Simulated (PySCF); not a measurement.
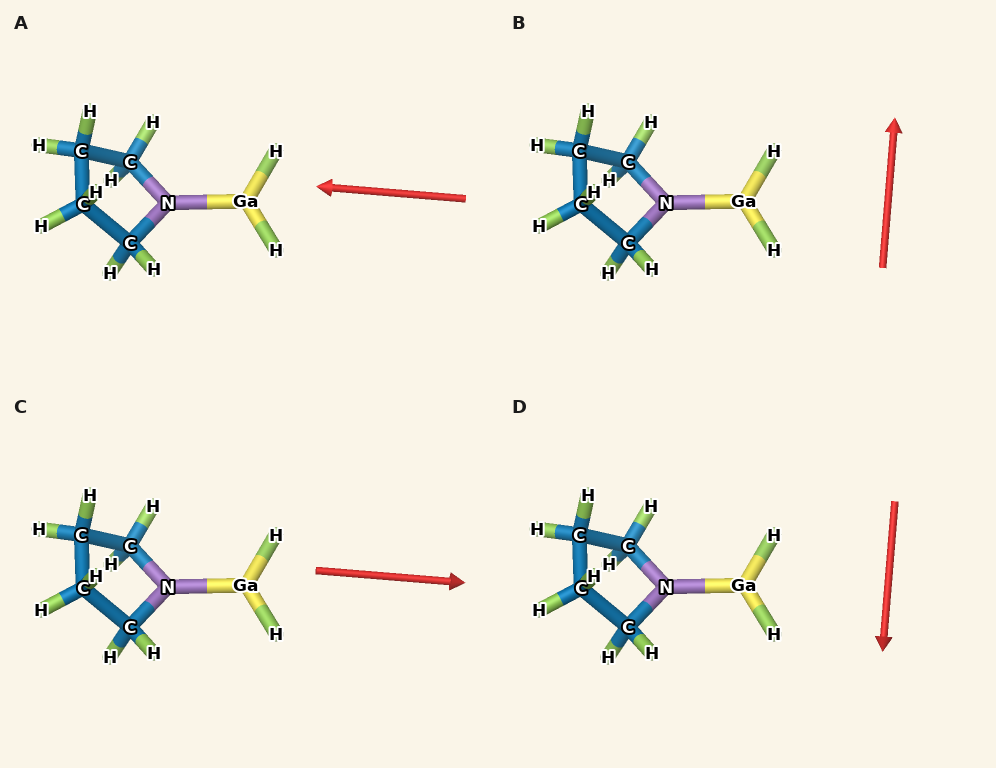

The same molecule four times, each with an arrow. Computed geometry: PBE0-D3(BJ)/def2-SVP optimisation. No frequency run is at hand to confirm it as a minimum. Method: WP04/pcSseg-1, gas phase (PySCF 2.14.0).

Which arrow points along the dipole moment, from the negative to the positive end?

A. The dipole moment is 0.84 D.

The WP04/pcSseg-1 NMR shielding run behind this (16 atoms in its input) took 37 s of wall time on one thread (processor not recorded).
